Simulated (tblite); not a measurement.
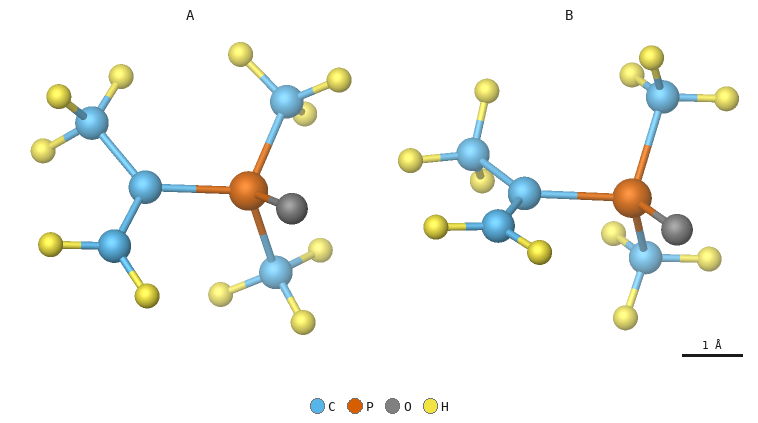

Two geometries of C5H11OP, drawn at one scale. One is the start of a relaxation, the other its converged end. Style: ball-and-stick. Shown at a tilt.

All numbers below come from GFN2-xTB geometry optimisation, gas phase in tblite 0.8.0. 

Which of the two is the end point?

Answer. Structure B is the relaxed one. An H atom moves most after the best rigid fit: 2.01 Å. Largest moves by element: H 2.01 Å, C 0.75 Å, O 0.37 Å, P 0.19 Å. Some distances before and after: C–P 1.768 → 1.827 Å, O–P 1.525 → 1.467 Å, C–H 1.132 → 1.088 Å, C–P 1.799 → 1.836 Å. Bond angles that change, for instance: C–P–C 113.8° → 106.0°, C–P–O 104.8° → 112.7°, C–P–C 113.2° → 105.7°. Groups turn about C–C by about 55°, C–P by about 50°, C–P by about 45°. After 145 geometry steps the energy has fallen by 76.1 kJ/mol.
